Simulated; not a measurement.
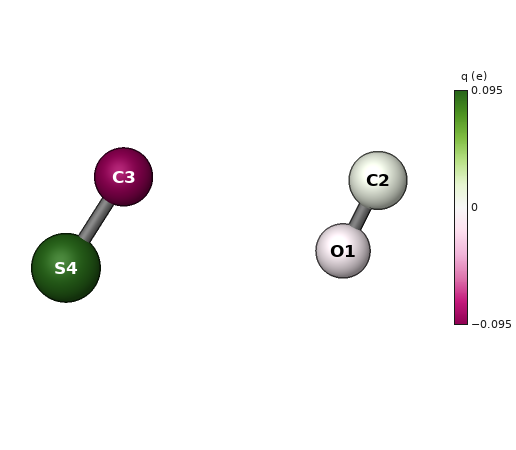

Atoms are coloured by their Mulliken charges. Computed geometry: PBE0-D4/def2-TZVP optimisation. No frequency run is at hand to confirm it as a minimum. Properties computed with RKS PBE0-D4/def2-TZVP.

Which atom carries the highest charge (most positive or least negative)?

Answer. S4 (0.09 e).

And the lowest?

Answer. C3 (−0.09 e).

Give the Mulliken charges atom by atom.

```tsv
atom	value (e)
O1	−0.01
C2	0.01
C3	−0.09
S4	0.09
```

Mulliken values depend strongly on the basis set and can even reverse the polarity of a bond.

Time and hardware: the PBE0-D4/def2-TZVP run behind this (4 atoms in its input) took 21 s on 2 threads of Intel Xeon 6975P-C. The host was shared with other jobs. The program was a development build.
